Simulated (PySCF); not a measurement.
**NMR shielding calculation, with input and output: C₃H₉Cl₃Si₂**

- system: C₃H₉Cl₃Si₂, SMILES C[Si](C)(Cl)[Si](C)(Cl)Cl
- method: GIAO PBE0/pcSseg-1 NMR shielding, non-relativistic, IEF-PCM chloroform (PySCF 2.14.0)

The geometry comes from this level: PBE0-D3(BJ)/def2-SVP. Figures and captions count atoms from 1; the log counts them from 0 in places.

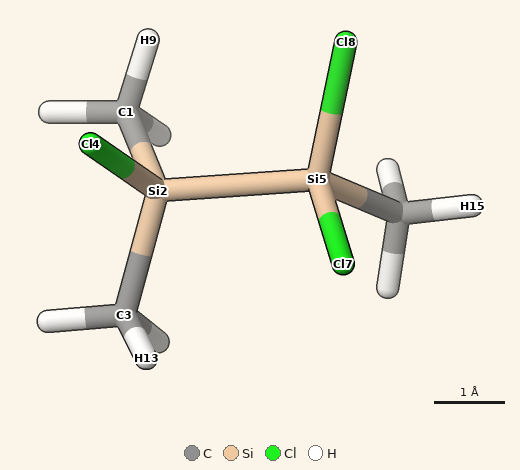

Fig. 1: The input geometry (stick view, seen at a tilt; atoms are numbered from 1 in the order of the input). Bond lengths as drawn: Cl–Si 2.08 Å, C–H 1.10 Å, C–Si 1.86 to 1.87 Å and Si–Si 2.34 Å.

## Input file
```
{"job": {"xc": "PBE0", "basis": "pcSseg-1", "solvent": "chloroform", "kind": "nmr", "pop": false}, "charge": 0, "multiplicity": 1}
C     -1.664677     1.415035     0.150823
Si    -0.936085    -0.277604     0.470432
C     -1.324813    -1.509113    -0.882277
Cl    -1.711599    -1.003040     2.264415
Si     1.373850    -0.138701     0.809797
C      2.383696     0.523172    -0.611506
Cl     2.048177    -2.052226     1.257888
Cl     1.705112     1.075846     2.460779
H     -1.394667     2.106637     0.963079
H     -2.763089     1.359374     0.091345
H     -1.285751     1.825887    -0.799160
H     -2.412519    -1.659052    -0.970510
H     -0.856039    -2.479353    -0.658421
H     -0.942909    -1.151927    -1.852622
H      3.450424     0.549873    -0.342115
H      2.262463    -0.118075    -1.498187
H      2.061428     1.545299    -0.863669
```

The first line tells a small driver script what to run in PySCF; the rest is the geometry in Å.

Run on 1 CPU thread, shared host.

Run as:
```bash
OMP_NUM_THREADS=1 python <driver script> task.json out
```

## Output
```
coarse grid: 16960 points
cycle   1  E = -2078.4662470326  dE =  4.930e-01  |g| = 5.877e-01  |ddm| = 3.718e+00
cycle   2  E = -2078.4420209164  dE =  2.423e-02  |g| = 6.695e-01  |ddm| = 1.210e+00
cycle   3  E = -2078.5562158633  dE = -1.142e-01  |g| = 4.029e-02  |ddm| = 6.951e-01
cycle   4  E = -2078.5566162849  dE = -4.004e-04  |g| = 1.777e-02  |ddm| = 7.298e-02
cycle   5  E = -2078.5566995738  dE = -8.329e-05  |g| = 3.345e-03  |ddm| = 2.504e-02
cycle   6  E = -2078.5567019263  dE = -2.353e-06  |g| = 1.752e-03  |ddm| = 5.644e-03
final grid: 141064 points
cycle   7  E = -2078.5981046724  dE = -3.732e-05  |g| = 9.245e-03  |ddm| = 2.342e-02
cycle   8  E = -2078.5980974824  dE =  7.190e-06  |g| = 1.029e-02  |ddm| = 1.555e-02
cycle   9  E = -2078.5981244975  dE = -2.702e-05  |g| = 7.920e-04  |ddm| = 8.728e-03
cycle  10  E = -2078.5981245930  dE = -9.554e-08  |g| = 1.494e-04  |ddm| = 9.446e-04
cycle  11  E = -2078.5981245982  dE = -5.146e-09  |g| = 3.765e-05  |ddm| = 2.101e-04
cycle  12  E = -2078.5981245985  dE = -3.001e-10  |g| = 1.137e-05  |ddm| = 5.253e-05
```

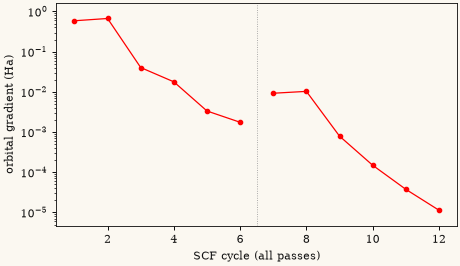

Fig. 2: Convergence of the self-consistent field: orbital gradient against the SCF cycle. The dotted line marks the change from a coarse to the final integration grid. The first 6 cycles use a coarse grid, the final grid takes over at cycle 7, and the field converges after 12 cycles in all.

```
converged SCF energy = -2078.5981245985

GIAO shielding tensors (ppm)
atom      isotropic    diamagn.    paramagn.     s11        s22        s33       span
  0 C      183.011     255.969     -72.958    171.915    184.597    192.521     20.606
  1 Si     322.074     879.738    -557.664    274.529    340.771    350.922     76.394
  2 C      182.924     255.986     -73.062    171.973    184.384    192.415     20.442
  3 Cl     968.838    1149.260    -180.422    926.930    961.591   1017.994     91.064
  4 Si     300.963     877.692    -576.729    285.659    299.028    318.202     32.542
  5 C      176.469     256.049     -79.580    164.268    175.282    189.857     25.588
  6 Cl     890.465    1148.943    -258.478    760.425    917.927    993.044    232.619
  7 Cl     890.685    1148.900    -258.214    761.678    917.388    992.990    231.312
  8 H       30.488      30.576      -0.088     25.822     29.430     36.211     10.389
  9 H       30.461      28.907       1.554     25.930     27.816     37.635     11.704
 10 H       30.986      31.954      -0.968     26.502     28.407     38.048     11.546
 11 H       30.459      28.906       1.553     25.929     27.804     37.643     11.713
 12 H       30.464      30.597      -0.134     25.740     29.532     36.119     10.379
 13 H       30.984      31.944      -0.960     26.529     28.377     38.047     11.518
 14 H       30.095      27.173       2.922     25.818     27.684     36.783     10.965
 15 H       30.585      31.235      -0.649     26.303     28.432     37.021     10.718
 16 H       30.578      31.228      -0.651     26.300     28.452     36.982     10.682
```

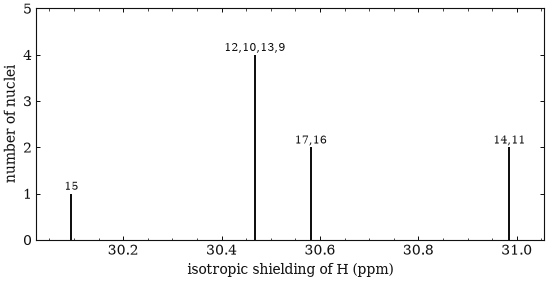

Fig. 3: Isotropic shieldings of the hydrogen nuclei in this fixed geometry, labelled by atom number; shielding grows to the right, so chemical shift grows to the left. The least shielded is H15 (30.1 ppm), the most shielded H11 (31.0 ppm).

## Results in brief

```tsv
quantity	value
outcome	converged
total energy	−2078.598125 hartree
HOMO	−7.78 eV
LUMO	−0.32 eV
dipole moment	5.64 D
isotropic shielding, C	176.5 to 183.0 ppm
isotropic shielding, Si	301.0 to 322.1 ppm
isotropic shielding, Cl	890.5 to 968.8 ppm
isotropic shielding, H	30.1 to 31.0 ppm
wall time	40 s
peak memory	1.2 GiB
```

Hardware: one thread of Arm Neoverse V2. The machine was shared with other jobs.
